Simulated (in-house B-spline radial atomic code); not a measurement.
System: the Pu⁵⁸⁺ ion, configuration [Kr]. The calculation used an in-house B-spline radial code at this level: Dirac-Coulomb PW91, spherical fractional occupations, Fermi nucleus, basis-set limit.

```
Z = 94
electrons = 36.0
configuration = [Ar] 3d10 4s2 4p6
hamiltonian = dirac
method = pw91,pw91
spin_polarised = False
nucleus = fermi
rms_radius = 5.8948
mass_number = 244
atomic_mass = 244.064204401
speed_of_light = 137.035999084
```

Wanted: the electron density ρ(r) on a logarithmic scale.

The density falls from 5.0×10⁶ electrons/bohr³ at the inner end (r = 0.00021 bohr) to 0.001 at r = 0.781 bohr, a common measure of the size of an atom or ion. The steps in the slope mark the shells; the radial density has its minima at 0.017 and 0.073 bohr.

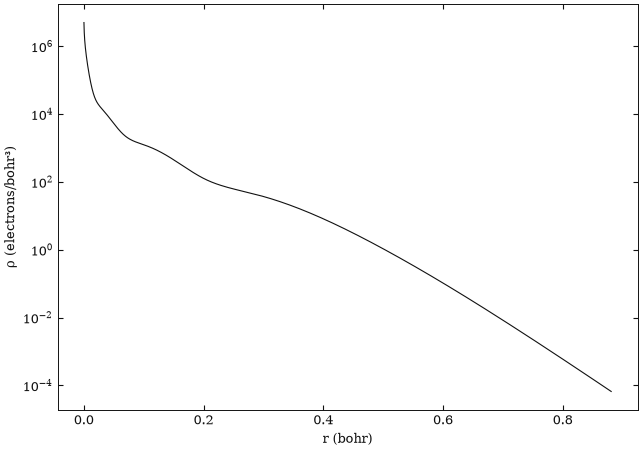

Cost: the run behind this took 0.6 s of wall time on one thread (processor not recorded).
